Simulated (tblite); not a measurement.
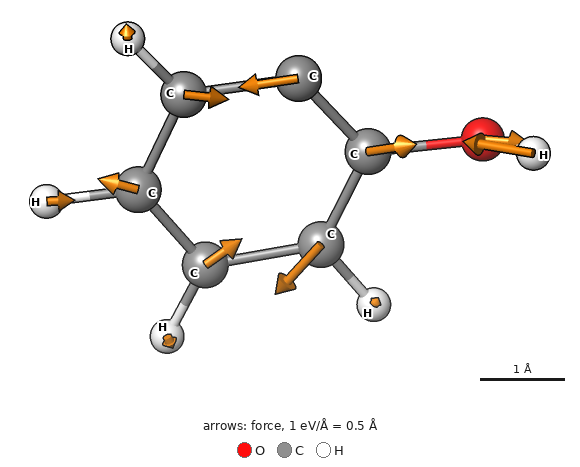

Starting geometry of C$_{6}$H$_{5}$O (multiplicity 2) with the computed forces as orange arrows. Style: ball-and-stick. Shown at a tilt.

Level of theory: GFN2-xTB geometry optimisation, gas phase in tblite. 

Is this structure relaxed? If not, where do the atoms go?

Answer. It isn't relaxed: the largest force vector, on an H atom, is 1.97 eV/Å. The final displacements follow the starting forces only in part (cosine between the two patterns 0.32). The largest move after the best rigid fit is that of an H atom, 0.74 Å. Largest moves by element: H 0.74 Å, O 0.30 Å, C 0.21 Å. Near-neighbour distances that change, for instance: H–O 1.009 → 0.964 Å, C–C 1.386 → 1.359 Å, C–H 1.105 → 1.079 Å, C–C 1.402 → 1.381 Å. Among the angles between lasting bonds that change: C–O–H 122.1° → 109.4°, C–C–H 118.0° → 122.0°, C–C–H 123.1° → 119.2°. Among other motions, torsion angles change about C–O by about 75°. Over 47 geometry steps the energy falls by 42.1 kJ/mol.

Run time: the GFN2-xTB geometry optimisation behind this (12 atoms in its input) took 0.17 s on one thread of Arm Neoverse V2, with a peak memory of 0.18 GiB. The host was shared, so the time is rough.
